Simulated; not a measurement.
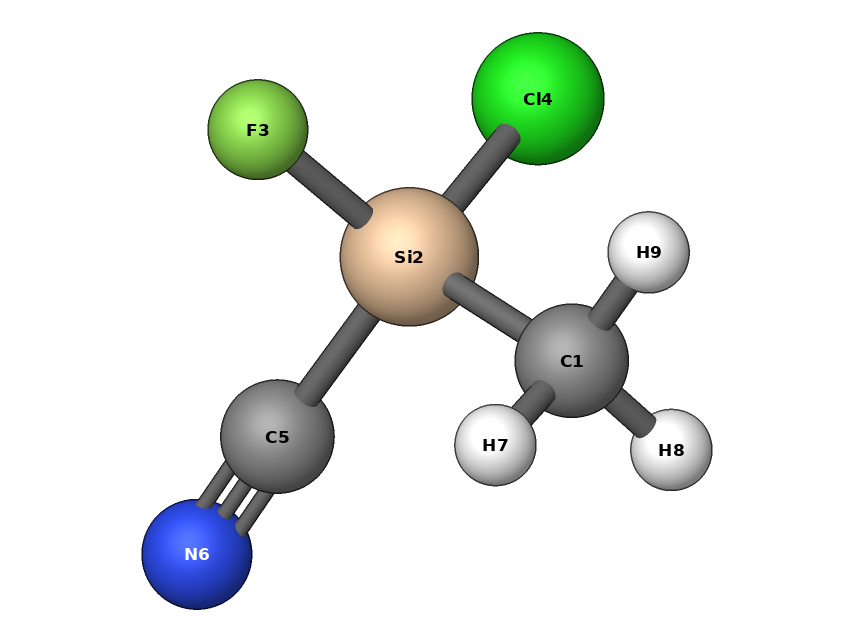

The questions are on Mulliken charges. Computed geometry: PBE-D4/def2-SVP optimisation. No frequency run is at hand to confirm it as a minimum. Level of theory: RKS PBE-D4/def2-SVP.

**Which atom carries the highest charge (most positive or least negative)?**

Si2 (0.71 e).

**And the lowest?**

C1 (−0.29 e).

List the Mulliken charges.

| atom | value (e) |
| --- | --- |
| C1 | −0.29 |
| Si2 | 0.71 |
| F3 | −0.26 |
| Cl4 | −0.19 |
| C5 | −0.24 |
| N6 | −0.01 |
| H7 | 0.09 |
| H8 | 0.10 |
| H9 | 0.09 |

Mulliken values depend strongly on the basis set and can even reverse the polarity of a bond.

Time and hardware: the run behind this (9 atoms in its input) took 10 s of wall time on 2 threads of AMD EPYC 7R13. The host was shared with other jobs. The program was a development build.
